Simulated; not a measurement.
The calculation's input:

```
crystal:
  periodic: [false, false, false]
  atoms:
    - { symbol: C, position_ang: [-0.7794, 1.2781, 0.1201] }
    - { symbol: C, position_ang: [-0.4833, -0.1313, 0.2054] }
    - { symbol: "N", position_ang: [-1.3605, -0.9639, 0.6706] }
    - { symbol: Ge, position_ang: [1.3252, -0.7193, -0.3943] }
    - { symbol: H, position_ang: [-0.1053, 1.9108, 0.6894] }
    - { symbol: H, position_ang: [-1.8544, 1.5281, 0.4884] }
    - { symbol: H, position_ang: [-0.7474, 1.6481, -0.9483] }
    - { symbol: H, position_ang: [-1.0655, -1.9514, 0.7524] }
    - { symbol: H, position_ang: [2.0074, -1.3695, 0.8368] }
    - { symbol: H, position_ang: [2.0686, 0.4803, -0.8931] }
    - { symbol: H, position_ang: [1.0598, -1.767, -1.5068] }
basis:
  gaussian:
    orbitals: def2-SVP
hamiltonian:
  xc: r2scan
output:
  orbitals: {}
```

Run with:

```sh
python energy.py
```

Method: SCF r2SCAN, Gaussian basis.

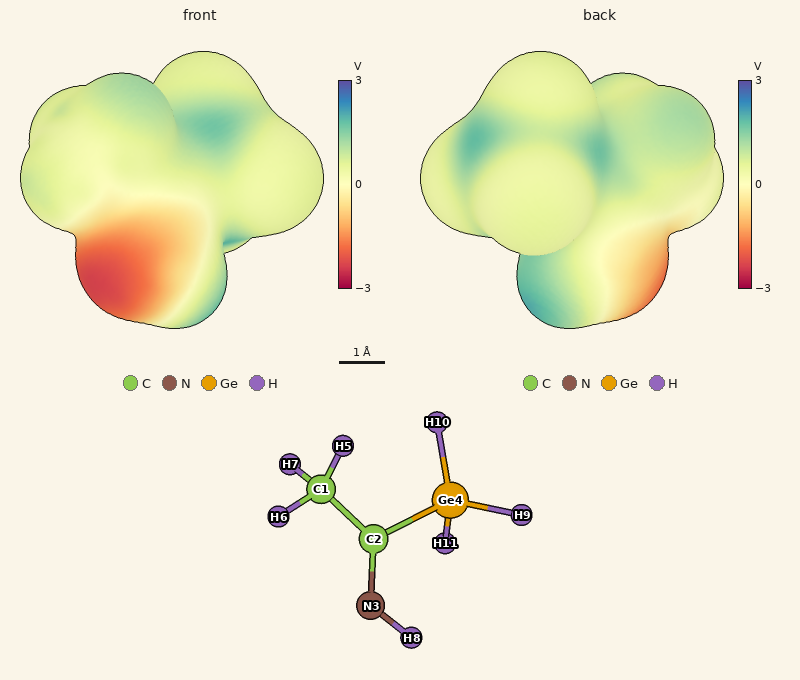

C$_{2}$H$_{7}$GeN (SMILES C[C](=N)[GeH3]). The electrostatic potential painted on the density surface at 0.004 e/bohr³, seen from the front and from behind; the colour scale runs from red (negative) to blue (positive). The bare structure is drawn below in the same view.

> Which sites attract a positive test charge, and which a negative one?

A positive charge is drawn to the negative regions and a negative charge to the positive ones. The most negative region (about −2.3 V) lies over N3, the most positive (about +1.9 V) over Ge4 and H8. N3 is a likely acceptor of a hydrogen bond.

Timing: the run behind this (11 atoms in its input) took 5.8 s (wall time) on one thread of Arm Neoverse V2. The host was shared with other jobs. The program was a development build.
